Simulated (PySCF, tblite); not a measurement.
# C5H9GeNO2: geometry, infrared bands and NMR shifts

What infrared bands and NMR shifts should C5H9GeNO2 (`CC(=O)/C=[N]\[Ge@@H]1[CH2]C[O]1`) show?

Programs: tblite 0.8.0 and PySCF 2.14.0, with density-fitted response routines of our own. Each step states its level of theory. These are calculated values for one molecule in the gas phase, unless marked as measured. Atoms are numbered from 0 throughout.

**1. The starting structure**

18 atoms, charge 0, multiplicity 1; geometry from: force field or distance geometry start.

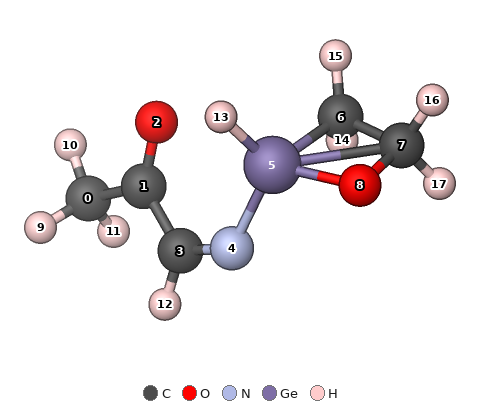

The starting geometry (carbon dark grey, oxygen red, nitrogen light blue, germanium purple, hydrogen pink), atoms numbered.

**2. Geometry optimisation with GFN2-xTB**

Job settings and geometry (Å):

```
{"job": {"kind": "relax", "xc": "GFN2-xTB", "basis": "xTB"}, "charge": 0, "multiplicity": 1}
C      3.297500     0.852400     0.045800
C      1.849500     0.622700    -0.310900
O      1.029400     1.539400    -0.112000
C      1.459500    -0.680100    -0.888500
N      0.243100    -1.042300    -1.175800
Ge    -1.333000    -0.041400    -0.990300
C     -1.925600     0.012300     0.805600
C     -3.048800    -0.928000     0.413900
O     -2.771200    -1.104400    -0.968600
H      3.895500     0.864100    -0.875700
H      3.406800     1.827400     0.565600
H      3.648400     0.044100     0.717700
H      2.242900    -1.406700    -1.047900
H     -1.472600     1.246700    -1.838900
H     -1.203100    -0.446900     1.511000
H     -2.289500     1.017900     1.117800
H     -4.050900    -0.459100     0.552300
H     -2.986500    -1.911900     0.940700
```

The run is started by

```bash
$ OMP_NUM_THREADS=1 python probes_run.py task.json out
```

The driver reads the jobs from task.json and runs them one after another.

What it wrote:

```text
step      E/eV     max force
  0    -767.63006    2.791
  1    -767.82570    2.472
  2    -767.92033    0.588
  3    -767.95467    0.715
  4    -768.02169    0.670
  5    -768.05638    0.671
  6    -768.09941    0.537
  7    -768.12431    0.356
  8    -768.14601    0.313
  9    -768.16067    0.264
 10    -768.17334    0.266
 11    -768.18115    0.215
 12    -768.18566    0.147
 13    -768.18873    0.171
 14    -768.19171    0.167
 15    -768.19482    0.138
 16    -768.19751    0.119
 17    -768.19926    0.087
 18    -768.20046    0.091
 19    -768.20167    0.099
 20    -768.20299    0.117
 21    -768.20411    0.077
 22    -768.20486    0.056
 23    -768.20542    0.050
 24    -768.20598    0.066
 25    -768.20658    0.061
 26    -768.20715    0.062
 27    -768.20763    0.060
 28    -768.20807    0.057
 29    -768.20850    0.051
 30    -768.20891    0.049
 31    -768.20930    0.047
 32    -768.20970    0.064
 33    -768.21012    0.071
 34    -768.21053    0.049
 35    -768.21087    0.037
 36    -768.21116    0.034
 37    -768.21144    0.055
 38    -768.21174    0.053
 39    -768.21203    0.038
 40    -768.21226    0.029
 41    -768.21242    0.035
 42    -768.21255    0.038
 43    -768.21265    0.024
 44    -768.21273    0.024
 45    -768.21281    0.020
 46    -768.21290    0.028
 47    -768.21301    0.026
 48    -768.21313    0.027
 49    -768.21327    0.032
 50    -768.21346    0.035
 51    -768.21374    0.054
 52    -768.21415    0.059
 53    -768.21465    0.068
 54    -768.21510    0.052
 55    -768.21535    0.025
 56    -768.21547    0.025
 57    -768.21556    0.029
 58    -768.21568    0.034
 59    -768.21578    0.022
 60    -768.21584    0.016
 61    -768.21587    0.015
 62    -768.21589    0.018
 63    -768.21592    0.015
 64    -768.21594    0.012
 65    -768.21596    0.009
```

Along the way: (not every step is listed)

```
step  energy from step 0 (eV)  largest force (eV/Å)
   0                   0.0000                2.7907
   1                  -0.1956                2.4723
   2                  -0.2903                0.5880
   3                  -0.3246                0.7151
   4                  -0.3916                0.6699
   5                  -0.4263                0.6708
   6                  -0.4694                0.5369
   7                  -0.4943                0.3563
   8                  -0.5160                0.3131
  13                  -0.5587                0.1705
  18                  -0.5704                0.0908
  23                  -0.5754                0.0496
  28                  -0.5780                0.0565
  33                  -0.5801                0.0713
  38                  -0.5817                0.0535
  43                  -0.5826                0.0243
  48                  -0.5831                0.0269
  53                  -0.5846                0.0685
  58                  -0.5856                0.0340
  60                  -0.5858                0.0157
  61                  -0.5858                0.0151
  62                  -0.5858                0.0182
  63                  -0.5859                0.0147
  64                  -0.5859                0.0116
  65                  -0.5859                0.0086
```

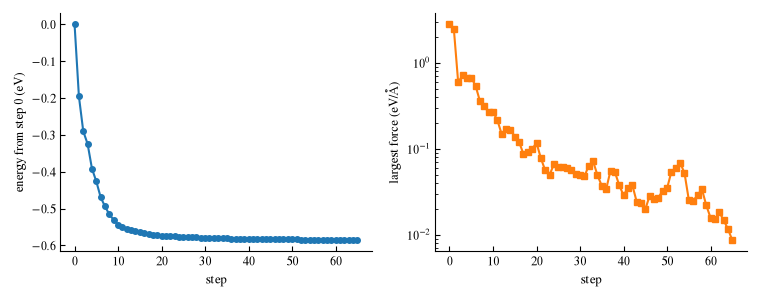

Energy and largest force along the relaxation.

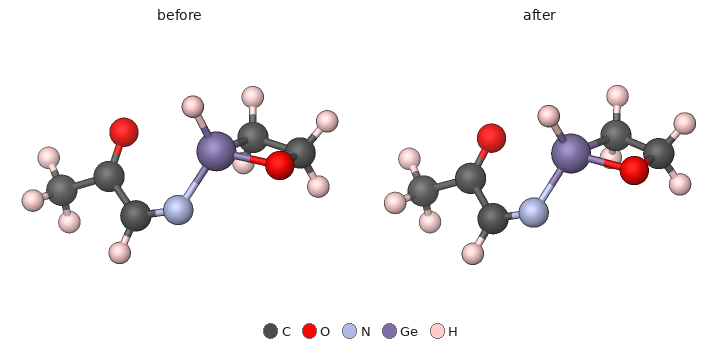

The geometry before (left) and after (right).

Distances of close pairs at the start and the end, largest changes first:

```
   bond  before (Å)  after (Å)  change (Å)
 Ge5–C6       1.892      2.007      +0.115
  C3–N4       1.301      1.252      -0.049
 Ge5–O8       1.789      1.831      +0.042
 Ge5–C7       2.388      2.429      +0.041
  C1–O2       1.246      1.212      -0.034
 C6–H15       1.114      1.085      -0.029
Ge5–H13       1.549      1.521      -0.028
 C7–H17       1.118      1.093      -0.025
```

The final coordinates are the input of the step that follows.

**3. Harmonic vibrations with GFN2-xTB**

Job settings and geometry (Å):

```
{"job": {"kind": "ir", "xc": "GFN2-xTB", "basis": "xTB"}, "charge": 0, "multiplicity": 1}
C      3.246036     0.855230     0.028370
C      1.814481     0.595730    -0.307487
O      0.902279     1.350938    -0.047797
C      1.506860    -0.690489    -1.014812
N      0.333785    -1.026398    -1.297177
Ge    -1.154183     0.013549    -0.845668
C     -1.994650     0.074521     0.975927
C     -3.031681    -0.894469     0.399034
O     -2.584497    -1.125783    -0.930693
H      3.843071     0.814822    -0.881291
H      3.362357     1.825408     0.504166
H      3.606618     0.072199     0.694359
H      2.342362    -1.333288    -1.287426
H     -1.300690     1.095568    -1.904448
H     -1.395649    -0.349415     1.777612
H     -2.394076     1.035025     1.284342
H     -4.036193    -0.462873     0.376189
H     -3.074993    -1.843956     0.938513
```

What it wrote:

```text
mode    cm-1     km/mol
  1      31.5      0.22
  2      57.0      3.72
  3      87.8      1.37
  4     107.2      5.33
  5     119.9      0.09
  6     140.0     10.63
  7     160.3     10.92
  8     272.1      4.13
  9     288.4     24.65
 10     381.7     55.86
 11     441.5      7.30
 12     471.0     21.59
 13     479.7     60.35
 14     516.0     85.51
 15     554.7     47.08
 16     640.2    100.86
 17     674.5     49.62
 18     689.9     84.49
 19     729.4     27.24
 20     832.3     30.95
 21     871.7     26.35
 22     889.8     22.41
 23     982.5     27.98
 24     988.7     23.48
 25     996.1     19.22
 26    1039.6     47.00
 27    1108.2      0.86
 28    1131.0      0.18
 29    1173.6    142.29
 30    1186.0      0.56
 31    1262.4     21.16
 32    1288.1      6.12
 33    1361.9     57.43
 34    1422.9      2.61
 35    1438.3     18.09
 36    1441.1     15.00
 37    1504.8      4.74
 38    1673.3     21.29
 39    1718.7     88.19
 40    1811.5    403.91
 41    2916.1     57.74
 42    2943.1     78.65
 43    2950.8     47.36
 44    2997.0     29.03
 45    3014.5      2.13
 46    3018.5     25.97
 47    3025.6      1.55
 48    3056.9      6.37
```

Which atoms move in the most intense modes:

```
cm⁻¹  km/mol                                  atoms
 480    60.4              N4 45 %, O8 17 %, O2 11 %
 516    85.5    O8 26 %, C6 22 %, Ge5 17 %, N4 14 %
 640   100.9                               H13 77 %
 690    84.5  H14 29 %, H15 26 %, C6 16 %, H13 15 %
1174   142.3   C1 51 %, H10 17 %, H12 16 %, C0 13 %
1719    88.2                       C1 51 %, O2 30 %
1812   403.9                               H13 98 %
2943    78.7                     H17 62 %, H16 33 %
```

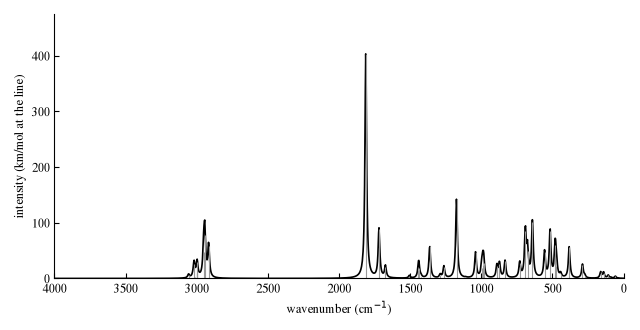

The infrared spectrum from these modes, unscaled. Lines are broadened to a width of 14 cm⁻¹ (Lorentzian).

**4. Shielding tensors: PBE0/pcSseg-1**

Settings changed since step 3:

```diff
@@ -1,2 +1,2 @@
-{"job": {"kind": "ir", "xc": "GFN2-xTB", "basis": "xTB"}, "charge": 0, "multiplicity": 1}
+{"job": {"kind": "nmr", "xc": "PBE0", "basis": "pcSseg-1"}, "charge": 0, "multiplicity": 1}
 C      3.246036     0.855230     0.028370
```

Level: GIAO PBE0/pcSseg-1 NMR shielding, non-relativistic, gas phase.

What it wrote:

```text
coarse grid: 71048 points
cycle   1  E = -2476.8754626518  dE =  6.997e-01  |g| = 1.372e+00  |ddm| = 4.007e+00
cycle   2  E = -2475.7535355276  dE =  1.122e+00  |g| = 2.623e+00  |ddm| = 3.079e+00
cycle   3  E = -2477.0836066955  dE = -1.330e+00  |g| = 5.570e-01  |ddm| = 2.579e+00
cycle   4  E = -2477.1444499244  dE = -6.084e-02  |g| = 1.295e-01  |ddm| = 5.302e-01
cycle   5  E = -2477.1457375126  dE = -1.288e-03  |g| = 8.734e-02  |ddm| = 1.393e-01
cycle   6  E = -2477.1472773645  dE = -1.540e-03  |g| = 2.239e-02  |ddm| = 7.586e-02
cycle   7  E = -2477.1473704195  dE = -9.306e-05  |g| = 7.978e-03  |ddm| = 2.303e-02
cycle   8  E = -2477.1473830749  dE = -1.266e-05  |g| = 2.150e-03  |ddm| = 7.747e-03
cycle   9  E = -2477.1473839672  dE = -8.923e-07  |g| = 1.234e-03  |ddm| = 2.985e-03
final grid: 150840 points
cycle  10  E = -2477.1473992310  dE =  8.427e-07  |g| = 2.513e-03  |ddm| = 3.835e-03
cycle  11  E = -2477.1473949210  dE =  4.310e-06  |g| = 5.256e-03  |ddm| = 6.018e-03
cycle  12  E = -2477.1474004867  dE = -5.566e-06  |g| = 2.409e-04  |ddm| = 4.085e-03
cycle  13  E = -2477.1474004981  dE = -1.139e-08  |g| = 4.658e-05  |ddm| = 1.953e-04
cycle  14  E = -2477.1474004985  dE = -4.297e-10  |g| = 8.364e-06  |ddm| = 4.087e-05
converged SCF energy = -2477.1474004985

GIAO shielding tensors (ppm)
atom      isotropic    diamagn.    paramagn.     s11        s22        s33       span
  0 C      157.603     252.339     -94.736    135.064    149.263    188.480     53.416
  1 C       -5.266     254.421    -259.687   -109.710     -9.951    103.863    213.573
  2 O     -274.641     407.100    -681.741   -834.505   -364.328    374.911   1209.416
  3 C       21.607     256.098    -234.491    -77.437     38.696    103.561    180.998
  4 N     -225.732     334.440    -560.173   -677.186   -240.221    240.209    917.395
  5 Ge    1282.529    2755.571   -1473.042   1185.218   1300.913   1361.454    176.235
  6 C      142.502     252.853    -110.351     76.907    160.549    190.050    113.143
  7 C      119.708     245.136    -125.428     92.049    101.910    165.165     73.116
  8 O      195.907     405.065    -209.158     71.652    179.249    336.818    265.166
  9 H       29.126      27.688       1.437     26.126     27.612     33.640      7.514
 10 H       29.163      28.282       0.882     25.333     28.455     33.702      8.368
 11 H       29.162      29.386      -0.224     26.444     27.518     33.524      7.080
 12 H       22.556      31.824      -9.268     20.909     22.253     24.506      3.597
 13 H       25.235      29.088      -3.853     18.614     21.221     35.871     17.256
 14 H       28.853      33.269      -4.416     24.995     27.871     33.692      8.697
 15 H       28.390      31.516      -3.126     24.332     26.966     33.872      9.540
 16 H       27.273      27.884      -0.611     23.486     25.783     32.551      9.065
 17 H       27.417      28.874      -1.457     23.298     25.757     33.195      9.897
```

It took 77 s on 1 thread of Arm Neoverse V1, shared host; peak memory 1.1 GiB.

The references, computed at this level on geometries of the same kind, shield at (ppm): ¹H TMS 31.72, ¹³C TMS 186.9, ¹⁵N NH3 267.7, ¹⁷O H2O 336.1, ⁷³Ge GeMe4 1331. Their shielding less the atom's gives the shift. The references are single molecules in the gas phase, so shifts against H2O, NH3, PH3, H3PO4 or CFCl3 are not on the usual liquid scales and can be off by tens of ppm. Atoms listed in one row are averaged.

```
       atoms                                                      environment  σ (ppm)  δ (ppm)
          C1                                           ketone carbonyl carbon     -5.3    192.2
          C3                                                       C=N carbon     21.6    165.3
          C7                                              sp3 CH2 bonded to O    119.7     67.2
          C6                                             sp3 CH2 bonded to Ge    142.5     44.4
          C0                                    methyl carbon α to a carbonyl    157.6     29.3
         H12                                         hydrogen on a C=N carbon    22.56     9.16
         H13  hydrogen on a germanium bonded to C, N, O, in a 4-membered ring    25.24     6.48
         H16                               hydrogen on an sp3 CH2 bonded to O    27.27     4.44
         H17                               hydrogen on an sp3 CH2 bonded to O    27.42     4.30
         H15                              hydrogen on an sp3 CH2 bonded to Ge    28.39     3.33
         H14                              hydrogen on an sp3 CH2 bonded to Ge    28.85     2.86
H9, H10, H11                      hydrogen on a methyl carbon α to a carbonyl    29.15     2.57
          O2                                                    ketone oxygen   -274.6    610.7
          O8                     oxygen bonded to C, Ge, in a 4-membered ring    195.9    140.2
          N4                                                   imine nitrogen   -225.7    493.5
         Ge5             germanium bonded to C, N, O, H, in a 4-membered ring     1283       48
```

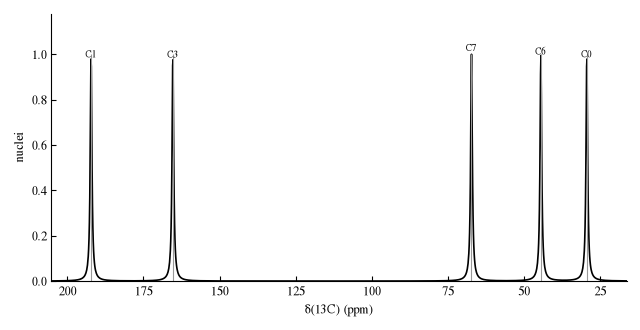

¹³C lines at the computed shifts, without couplings. Lines are broadened to a width of 0.65 ppm (Lorentzian).

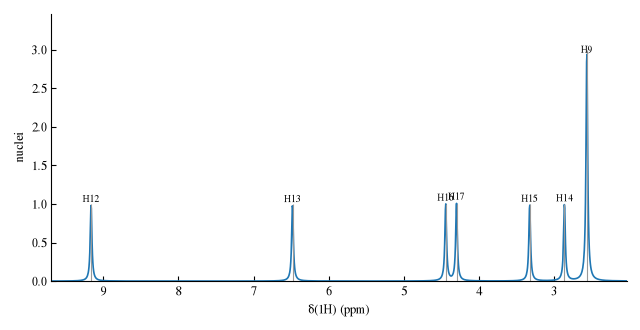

¹H lines at the computed shifts, without couplings. Lines are broadened to a width of 0.03 ppm (Lorentzian).

The run also stored atomic charges by several schemes (e):

```
atoms  Mulliken    IAO  Hirshfeld  ESP fit
   C0     -0.24  -0.47      -0.11    -0.56
   C1      0.15   0.35       0.17     0.68
   O2     -0.37  -0.37      -0.18    -0.55
   C3      0.13  -0.03       0.03     0.07
   N4     -0.56  -0.41      -0.21    -0.53
  Ge5      0.93   1.03       0.44     1.07
   C6     -0.52  -0.52      -0.15    -0.60
   C7      0.13  -0.05      -0.02     0.33
   O8     -0.68  -0.65      -0.29    -0.65
```

Mulliken charges:

C0 -0.24; C1 0.15; O2 -0.37; C3 0.13; N4 -0.56; Ge5 0.93; C6 -0.52; C7 0.13; O8 -0.68; H9 0.15; H10 0.15; H11 0.15; H12 0.10; H13 -0.01; H14 0.13; H15 0.14; H16 0.10; H17 0.10

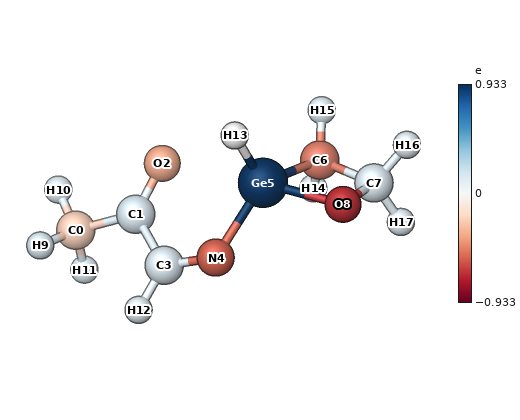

Mulliken charges, as colours on the atoms.

Mayer bond orders: C0–C1 1.02, C1–O2 1.89, C1–C3 0.92, C3–N4 1.91, N4–Ge5 0.79, Ge5–C6 0.94, C6–C7 0.96, C7–O8 0.93, O8–Ge5 0.85.

Ring of atoms Ge5, C6, C7, O8: NICS(0) -2.5, NICS(1) -0.3, NICS(1)zz 2.7 ppm (means of both faces).

**5. Summary of results**

```
                                                              quantity                                         value
                             strongest single infrared mode (GFN2-xTB)                         1812 cm⁻¹, 404 km/mol
                                          zero-point energy (GFN2-xTB)                                 81.3 kcal/mol
                                ¹³C shifts against TMS (PBE0/pcSseg-1)            192.2, 165.3, 67.2, 44.4, 29.3 ppm
¹H shifts against TMS (PBE0/pcSseg-1, means over atoms taken as alike)  9.16, 6.48, 4.44, 4.30, 3.33, 2.86, 2.57 ppm
                                ¹⁷O shifts against H2O (PBE0/pcSseg-1)                              610.7, 140.2 ppm
                                ¹⁵N shifts against NH3 (PBE0/pcSseg-1)                                     493.5 ppm
                             ⁷³Ge shifts against GeMe4 (PBE0/pcSseg-1)                                        48 ppm
```

**Reading.** Relaxing lowered the energy by 0.586 eV in 65 steps; the close pair that moved most is Ge5–C6, from 1.892 to 2.007 Å. All 48 modes are real, so the xTB geometry is a minimum. The strongest single mode, at 1812 cm⁻¹, moves mainly H13. GFN2-xTB is a fitted tight-binding method: band positions and strengths are rough. Its intensities can rank the bands wrongly. C1 (ketone carbonyl carbon) lies farthest downfield among carbon, at 192.2 ppm; low-lying n→π* states of the double bond to the heteroatom give a large paramagnetic term (-260 ppm). At PBE0/pcSseg-1: The widest tensor belongs to O2: span 1209 ppm, with a paramagnetic part of -682 ppm. Spin-orbit coupling is left out, which matters for shieldings and couplings at and beside the heavy atoms.
